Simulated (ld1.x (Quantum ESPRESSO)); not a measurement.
**Pseudopotential generation, with input and output: Ho**

- system: holmium (Ho, Z = 67), core [Kr] 4d10, reference valence 4f11 5s2 5p6 5d0 6s2 6p0, valence charge 21.
- method: PAW potential, PBE, scalar-relativistic, made with ld1.x (Quantum ESPRESSO) 7.5

**The input**
```
 &input
   title='Ho', zed=67., rel=1, dft='PBE', iswitch=3,
   config='[Xe] 4f11 5d0 6s2 6p0',
   nld=4, rlderiv=3.95, eminld=-6.0, emaxld=5.0, deld=0.02
 /
 &inputp
   pseudotype=3, lpaw=.true., tm=.true., lloc=-1, rcloc=1.92,
   nlcc=.true., new_core_ps=.true., rcore=1.55,
   which_augfun='BESSEL', rmatch_augfun=1.22,
   file_pseudopw='Ho.UPF', file_wfcaegen='ae.wfc', file_wfcncgen='nc.wfc', file_beta='beta', file_chi='chi', file_wfcusgen='us.wfc'
 /
8
5S  1  0   2.00   0.00  2.60  2.80  0.0
6S  2  0   2.00   0.00  2.60  2.80  0.0
5P  2  1   6.00   0.00  3.08  3.34  0.0
6P  3  1   0.00   0.00  3.08  3.34  0.0
5D  3  2   0.00   0.00  3.42  3.62  0.0
5D  3  2   0.00   1.05  3.42  3.62  0.0
4F  4  3  11.00   0.00  1.56  2.04  0.0
4F  4  3   0.00   4.65  1.56  2.04  0.0
 &test
   configts(1)='4f11 5s2 5p6 5d0 6s2 6p0'
 /
```

**Input of the test run**
```
 &input
   title='Ho', zed=67., rel=1, dft='PBE', iswitch=2,
   config='[Xe] 4f11 5d0 6s2 6p0'
 /
 &test
   file_pseudo='Ho.UPF', nconf=8,
   configts(1)='4f11 5s2 5p6 5d0 6s2 6p0',
   configts(2)='4f11 5s2 5p6 5d0 6s1 6p0',
   configts(3)='4f11 5s2 5p6 5d0 6s0 6p0',
   configts(4)='4f10 5s2 5p6 5d0 6s0 6p0',
   configts(5)='4f10 5s2 5p6 5d1 6s2 6p0',
   configts(6)='4f10 5s2 5p6 5d0 6s2 6p0',
   configts(7)='4f11 5s2 5p6 5d0 6s1.5 6p0',
   configts(8)='4f11 5s1 5p6 5d0 6s2 6p0'
 /
```

Run as:
```bash
ld1.x < Ho.in > Ho.out
```

**The program's output**
```
     Program LD1 v.7.5
     --------------------------- All-electron run ----------------------------

     Ho
     scalar relativistic calculation

     atomic number is 67.00
     dft =PBE   lsd =0 sic =0 latt =0  beta=0.20 tr2=1.0E-14
     Exchange-correlation= PBE
                           (   1   4   3   4   0   0   0)
     mesh =1265 r(mesh) =  99.01857 a.u. xmin = -7.00 dx = 0.01250
     1 Ry =  13.60569312 eV, c = 137.03599908

     n l     nl                  e(Ry)          e(Ha)          e(eV)
     1 0     1S 1( 2.00)     -4079.2450     -2039.6225    -55500.9551
     2 0     2S 1( 2.00)      -682.3114      -341.1557     -9283.3201
     2 1     2P 1( 6.00)      -604.4129      -302.2064     -8223.4560
     3 0     3S 1( 2.00)      -152.3901       -76.1951     -2073.3734
     3 1     3P 1( 6.00)      -128.5900       -64.2950     -1749.5567
     4 0     4S 1( 2.00)       -30.0998       -15.0499      -409.5280
     4 1     4P 1( 6.00)       -22.2694       -11.1347      -302.9907
     3 2     3D 1(10.00)       -98.4148       -49.2074     -1339.0017
     5 0     5S 1( 2.00)        -3.7025        -1.8513       -50.3753
     5 1     5P 1( 6.00)        -1.9011        -0.9505       -25.8656
     4 2     4D 1(10.00)       -11.6975        -5.8488      -159.1532
     4 3     4F 1(11.00)        -0.2309        -0.1155        -3.1421
     5 2     5D 1( 0.00)        -0.0766        -0.0383        -1.0416
     6 0     6S 1( 2.00)        -0.2784        -0.1392        -3.7880
     6 1     6P 1( 0.00)        -0.0843        -0.0421        -1.1463

     final scf error:  9.4E-15 reached in  24 iterations

     Etot =  -25232.704068 Ry,  -12616.352034 Ha, -343308.428208 eV

     Ekin =   27292.082600 Ry,   13646.041300 Ha,  371327.700541 eV
     Encl =  -61840.447780 Ry,  -30920.223890 Ha, -841382.155079 eV
     Eh   =    9856.161961 Ry,    4928.080980 Ha,  134099.915006 eV
     Exc  =    -540.500848 Ry,    -270.250424 Ha,   -7353.888677 eV

     normalization and overlap integrals

     s(1S/1S) =  1.000000  <r> =   0.0207  <r2> =    0.0006  r(max) =   0.0132
     s(2S/2S) =  1.000000  <r> =   0.0881  <r2> =    0.0092  r(max) =   0.0749
     s(2P/2P) =  1.000000  <r> =   0.0781  <r2> =    0.0074  r(max) =   0.0605
     s(3S/3S) =  1.000000  <r> =   0.2298  <r2> =    0.0604  r(max) =   0.2113
     s(3P/3P) =  1.000000  <r> =   0.2289  <r2> =    0.0607  r(max) =   0.2086
     s(4S/4S) =  1.000000  <r> =   0.5188  <r2> =    0.3038  r(max) =   0.4821
     s(4P/4P) =  1.000000  <r> =   0.5501  <r2> =    0.3443  r(max) =   0.5068
     s(3D/3D) =  1.000000  <r> =   0.2079  <r2> =    0.0507  r(max) =   0.1687
     s(5S/5S) =  1.000000  <r> =   1.2768  <r2> =    1.8375  r(max) =   1.1420
     s(5P/5P) =  1.000000  <r> =   1.5214  <r2> =    2.6430  r(max) =   1.2941
     s(4D/4D) =  1.000000  <r> =   0.5964  <r2> =    0.4131  r(max) =   0.5261
     s(4F/4F) =  1.000001  <r> =   0.8561  <r2> =    1.0316  r(max) =   0.5261
     s(5D/5D) =  1.000000  <r> =   3.5967  <r2> =   16.9538  r(max) =   2.1071
     s(6S/6S) =  1.000000  <r> =   4.0657  <r2> =   18.8738  r(max) =   3.4308
     s(6P/6P) =  1.000000  <r> =   5.9222  <r2> =   40.6555  r(max) =   4.7484

     ------------------------ End of All-electron run ------------------------

     --------------------- Generating PAW atomic setup --------------------

      Generating local potential from pseudized AE potential:
      Matching radius rcloc =   1.9200

      Local pseudo, rcloc= 1.907 Estimated cut-off energy=     6.90 Ry

      Computing core charge for nlcc:

       r > 1.56 : true rho core
      Core charge pseudized with two Bessel functions
      Integrated core pseudo-charge :   1.55
      Wfc-us  5S rcutus= 2.774  Estimated cut-off energy=     7.67 Ry
      Wfc-us  6S rcutus= 2.774  Estimated cut-off energy=    15.57 Ry
      Wfc-us  5P rcutus= 3.305  Estimated cut-off energy=     8.19 Ry
      Wfc-us  6P rcutus= 3.305  Estimated cut-off energy=    15.36 Ry
      Wfc-us  5D rcutus= 3.652  Estimated cut-off energy=     8.52 Ry
      Wfc-us  5D rcutus= 3.652  Estimated cut-off energy=     7.58 Ry
      Wfc-us  4F rcutus= 2.055  Estimated cut-off energy=    38.18 Ry
      Wfc-us  4F rcutus= 2.055  Estimated cut-off energy=    38.83 Ry

     Required augmentation: BESSEL   radius:    1.220000
     Suggested rho cutoff for augmentation: 102.03 Ry

     Estimated PAW energy = -829.597169 Ryd

     The PAW screened D coefficients
    -0.39456     3.18680     0.00000     0.00000     0.00000     0.00000
     0.00000     0.00000
     3.18680     3.70782     0.00000     0.00000     0.00000     0.00000
     0.00000     0.00000
     0.00000     0.00000    -1.37227     0.71286     0.00000     0.00000
     0.00000     0.00000
     0.00000     0.00000     0.71286     0.98855     0.00000     0.00000
     0.00000     0.00000
     0.00000     0.00000     0.00000     0.00000    -0.06241     0.02224
     0.00000     0.00000
     0.00000     0.00000     0.00000     0.00000     0.02224     0.18598
     0.00000     0.00000
     0.00000     0.00000     0.00000     0.00000     0.00000     0.00000
    -0.71376     0.57960
     0.00000     0.00000     0.00000     0.00000     0.00000     0.00000
     0.57960     0.27798

     The PAW descreened D coefficients (US)
    11.80170    -3.51933     0.00000     0.00000     0.00000     0.00000
     0.00000     0.00000
    -3.51933    -4.82674     0.00000     0.00000     0.00000     0.00000
     0.00000     0.00000
     0.00000     0.00000    18.43907    -5.42040     0.00000     0.00000
     0.00000     0.00000
     0.00000     0.00000    -5.42040   -10.48642     0.00000     0.00000
     0.00000     0.00000
     0.00000     0.00000     0.00000     0.00000     6.16452     6.37729
     0.00000     0.00000
     0.00000     0.00000     0.00000     0.00000     6.37729     5.04253
     0.00000     0.00000
     0.00000     0.00000     0.00000     0.00000     0.00000     0.00000
    15.45776     2.82492
     0.00000     0.00000     0.00000     0.00000     0.00000     0.00000
     2.82492     0.44750

     ------------------- End of pseudopotential generation -------------------

     --------------------------- All-electron run ----------------------------

     Ho
     scalar relativistic calculation

     atomic number is 67.00
     dft = SLA  PW   PBX  PBC   lsd =0 sic =0 latt =0  beta=0.20 tr2=1.0E-14
     Exchange-correlation=  SLA  PW   PBX  PBC
                           (   1   4   3   4   0   0   0)
     mesh =1265 r(mesh) =  99.01857 a.u. xmin = -7.00 dx = 0.01250
     1 Ry =  13.60569312 eV, c = 137.03599908

     n l     nl                  e(Ry)          e(Ha)          e(eV)
     1 0     1S 1( 2.00)     -4079.2450     -2039.6225    -55500.9551
     2 0     2S 1( 2.00)      -682.3114      -341.1557     -9283.3201
     2 1     2P 1( 6.00)      -604.4129      -302.2064     -8223.4560
     3 0     3S 1( 2.00)      -152.3901       -76.1951     -2073.3734
     3 1     3P 1( 6.00)      -128.5900       -64.2950     -1749.5567
     4 0     4S 1( 2.00)       -30.0998       -15.0499      -409.5280
     4 1     4P 1( 6.00)       -22.2694       -11.1347      -302.9907
     3 2     3D 1(10.00)       -98.4148       -49.2074     -1339.0017
     5 0     5S 1( 2.00)        -3.7025        -1.8513       -50.3753
     5 1     5P 1( 6.00)        -1.9011        -0.9505       -25.8656
     4 2     4D 1(10.00)       -11.6975        -5.8488      -159.1532
     4 3     4F 1(11.00)        -0.2309        -0.1155        -3.1421
     5 2     5D 1( 0.00)        -0.0766        -0.0383        -1.0416
     6 0     6S 1( 2.00)        -0.2784        -0.1392        -3.7880
     6 1     6P 1( 0.00)        -0.0843        -0.0421        -1.1463

     final scf error:  9.4E-15 reached in  24 iterations

     Etot =  -25232.704068 Ry,  -12616.352034 Ha, -343308.428208 eV

     Ekin =   27292.082600 Ry,   13646.041300 Ha,  371327.700541 eV
     Encl =  -61840.447780 Ry,  -30920.223890 Ha, -841382.155079 eV
     Eh   =    9856.161961 Ry,    4928.080980 Ha,  134099.915006 eV
     Exc  =    -540.500848 Ry,    -270.250424 Ha,   -7353.888677 eV

     normalization and overlap integrals

     s(1S/1S) =  1.000000  <r> =   0.0207  <r2> =    0.0006  r(max) =   0.0132
     s(2S/2S) =  1.000000  <r> =   0.0881  <r2> =    0.0092  r(max) =   0.0749
     s(2P/2P) =  1.000000  <r> =   0.0781  <r2> =    0.0074  r(max) =   0.0605
     s(3S/3S) =  1.000000  <r> =   0.2298  <r2> =    0.0604  r(max) =   0.2113
     s(3P/3P) =  1.000000  <r> =   0.2289  <r2> =    0.0607  r(max) =   0.2086
     s(4S/4S) =  1.000000  <r> =   0.5188  <r2> =    0.3038  r(max) =   0.4821
     s(4P/4P) =  1.000000  <r> =   0.5501  <r2> =    0.3443  r(max) =   0.5068
     s(3D/3D) =  1.000000  <r> =   0.2079  <r2> =    0.0507  r(max) =   0.1687
     s(5S/5S) =  1.000000  <r> =   1.2768  <r2> =    1.8375  r(max) =   1.1420
     s(5P/5P) =  1.000000  <r> =   1.5214  <r2> =    2.6430  r(max) =   1.2941
     s(4D/4D) =  1.000000  <r> =   0.5964  <r2> =    0.4131  r(max) =   0.5261
     s(4F/4F) =  1.000001  <r> =   0.8561  <r2> =    1.0316  r(max) =   0.5261
     s(5D/5D) =  1.000000  <r> =   3.5967  <r2> =   16.9538  r(max) =   2.1071
     s(6S/6S) =  1.000000  <r> =   4.0657  <r2> =   18.8738  r(max) =   3.4308
     s(6P/6P) =  1.000000  <r> =   5.9222  <r2> =   40.6555  r(max) =   4.7484

     ------------------------ End of All-electron run ------------------------

     Computing logarithmic derivative in   3.96132
     Computing logarithmic derivative in   3.96132
     Computing the partial wave expansion
     R is outside the sphere for l=    0 j= 0.00
     R is outside the sphere for l=    0 j= 0.00
     R is outside the sphere for l=    1 j= 0.00
     R is outside the sphere for l=    1 j= 0.00
     R is outside the sphere for l=    2 j= 0.00
     R is outside the sphere for l=    2 j= 0.00
     R is outside the sphere for l=    3 j= 0.00
     R is outside the sphere for l=    3 j= 0.00

     ---------------------- Testing the pseudopotential ----------------------

     Ho
     scalar relativistic calculation

     atomic number is 67.00   valence charge is 21.00
     dft = SLA  PW   PBX  PBC   lsd =0 sic =0 latt =0  beta=0.20 tr2=1.0E-14
     mesh =1265 r(mesh) =  99.01857 xmin = -7.00 dx = 0.01250

     n l     nl             e AE (Ry)        e PS (Ry)    De AE-PS (Ry)
     4 3     4F   1(11.00)       -0.23094       -0.23121        0.00027
     1 0     5S   1( 2.00)       -3.70252       -3.70273        0.00021
     2 1     5P   1( 6.00)       -1.90109       -1.90127        0.00018
     3 2     5D   1( 0.00)       -0.07655       -0.07663        0.00008
     2 0     6S   1( 2.00)       -0.27842       -0.27847        0.00005
     3 1     6P   1( 0.00)       -0.08425       -0.08430        0.00004

     eps = 1.4E-15  iter = 18

     Etot =  -25232.704068 Ry,  -12616.352034 Ha, -343308.428208 eV
     Etotps =  -829.597182 Ry,    -414.798591 Ha,  -11287.244670 eV

     Ekin =     636.403466 Ry,     318.201733 Ha,    8658.710261 eV
     Encl =   -1251.865596 Ry,    -625.932798 Ha,  -17032.499137 eV
     Ehrt =     326.365274 Ry,     163.182637 Ha,    4440.425768 eV
     Ecxc =    -540.500326 Ry,    -270.250163 Ha,   -7353.881562 eV
     (Ecc =      -1.643889 Ry,      -0.821945 Ha,     -22.366255 eV)

     ---------------------- End of pseudopotential test ----------------------
```

**Output of the test run (extracts)**
```
     ---------------------- Testing the pseudopotential ----------------------

     Ho
     scalar relativistic calculation

     atomic number is 67.00   valence charge is 21.00
     dft =SLA  PW   PBX  PBC   lsd =0 sic =0 latt =0  beta=0.20 tr2=1.0E-14
     mesh =1265 r(mesh) =  99.01857 xmin = -7.00 dx = 0.01250

     n l     nl             e AE (Ry)        e PS (Ry)    De AE-PS (Ry)
     4 3     4F   1(11.00)       -0.23094       -0.23121        0.00027
     1 0     5S   1( 2.00)       -3.70252       -3.70273        0.00021
     2 1     5P   1( 6.00)       -1.90109       -1.90127        0.00018
     3 2     5D   1( 0.00)       -0.07655       -0.07663        0.00008
     2 0     6S   1( 2.00)       -0.27842       -0.27847        0.00005
     3 1     6P   1( 0.00)       -0.08425       -0.08430        0.00004

     eps = 1.4E-15  iter = 18

     Etot =  -25232.704068 Ry,  -12616.352034 Ha, -343308.428208 eV
     Etotps =  -829.597182 Ry,    -414.798591 Ha,  -11287.244670 eV

     Ekin =     636.403466 Ry,     318.201733 Ha,    8658.710261 eV
     Encl =   -1251.865596 Ry,    -625.932798 Ha,  -17032.499137 eV
     Ehrt =     326.365274 Ry,     163.182637 Ha,    4440.425768 eV
     Ecxc =    -540.500326 Ry,    -270.250163 Ha,   -7353.881562 eV
     (Ecc =      -1.643889 Ry,      -0.821945 Ha,     -22.366255 eV)

     ---------------------- End of pseudopotential test ----------------------

     ---------------------- Testing the pseudopotential ----------------------

     Ho
     scalar relativistic calculation

     atomic number is 67.00   valence charge is 21.00
     dft =SLA  PW   PBX  PBC   lsd =0 sic =0 latt =0  beta=0.20 tr2=1.0E-14
     mesh =1265 r(mesh) =  99.01857 xmin = -7.00 dx = 0.01250

     n l     nl             e AE (Ry)        e PS (Ry)    De AE-PS (Ry)
     4 3     4F   1(11.00)       -0.70925       -0.70776       -0.00149
     1 0     5S   1( 2.00)       -4.18590       -4.18505       -0.00085
     2 1     5P   1( 6.00)       -2.38334       -2.38358        0.00024
     3 2     5D   1( 0.00)       -0.49731       -0.49736        0.00005
     2 0     6S   1( 1.00)       -0.65789       -0.65666       -0.00122
     3 1     6P   1( 0.00)       -0.40079       -0.40046       -0.00033

     eps = 9.8E-15  iter = 33

     Etot =  -25232.240386 Ry,  -12616.120193 Ha, -343302.119494 eV
     Etotps =  -829.133853 Ry,    -414.566926 Ha,  -11280.940756 eV
     dEtot_ae =       0.463682 Ry
     dEtot_ps =       0.463329 Ry,   Delta E=       0.000353 Ry

     Ekin =     636.183390 Ry,     318.091695 Ha,    8655.715978 eV
     Encl =   -1241.700939 Ry,    -620.850469 Ha,  -16894.201922 eV
     Ehrt =     316.607079 Ry,     158.303539 Ha,    4307.658752 eV
     Ecxc =    -540.223383 Ry,    -270.111691 Ha,   -7350.113564 eV
     (Ecc =      -1.643889 Ry,      -0.821945 Ha,     -22.366255 eV)

     ---------------------- End of pseudopotential test ----------------------
```

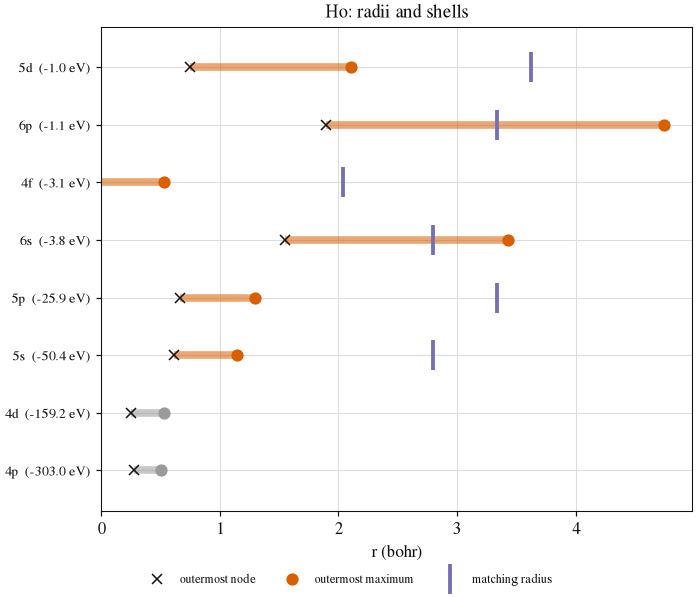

Figure 1. Outer shells of the all-electron reference atom: each bar runs from the outermost node (or the nucleus) to the outermost maximum of u(r); the tick is the radius chosen for the pseudo-wave. Shells without a tick have no pseudo-wave of their own. Levels, nodes and maxima are from ld1.x, scalar-relativistic.

- Radii against the shells: 5s: 2.80 bohr, outside the maximum; 5p: 3.34 bohr, outside the maximum; 6s: 2.80 bohr, between node and maximum; 4f: 2.04 bohr, outside the maximum; 6p: 3.34 bohr, between node and maximum; 5d: 3.62 bohr, outside the maximum. The s and p channels couldn't be tested for ghost states or cutoffs, since the overlap operator isn't positive definite there.

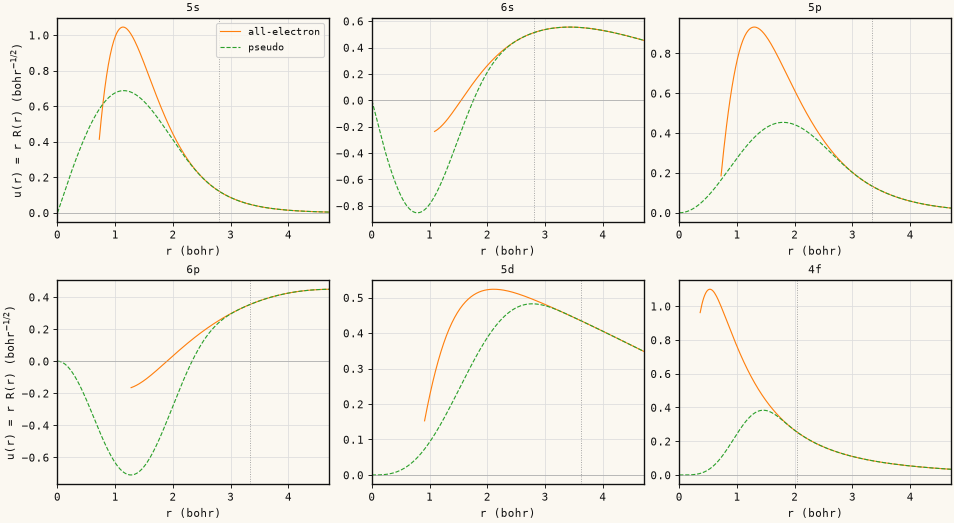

Figure 2. Pseudo-waves (dashed) against the all-electron radial functions (solid). Dotted lines mark the matching radii. The innermost oscillations of some all-electron curves aren't drawn. Pseudo-waves: 5s has no node; 6s has a node at about 1.8 bohr; 5p has no node; 6p has a node at about 2.3 bohr; 5d has no node; 4f has no node. A node in 6s and 6p is allowed, since a lower shell of the same l is also in the valence.

**Summary**

- outcome: generated, but the overlap operator is not positive, so unusable
- configuration tests: test run stopped at test 2 of 7 (negative rho)
- lowest eigenvalue of the overlap operator S in a Bessel basis (separate test): -1.1 (p channel); it is negative, so in a basis up to 400 Ry S is not positive definite
- largest excitation error among the tests solved: +4.8 meV (all-electron minus pseudo) for 4f11 5s2 5p6 5d0 6s1 6p0
- range over which the phases arctan(r u′/u) at the test radius agree within 0.05 rad (a looser test near the poles than one of phase shifts): s: over the whole range computed; d: up to about 3.0 Ry; f: over the whole range computed; p: not judged
- hardware: 1 CPU thread, shared host
- wall time: 3.4 s

**Notes**

The s and p channels couldn't be tested for ghost states or cutoffs, since the overlap operator isn't positive definite there.
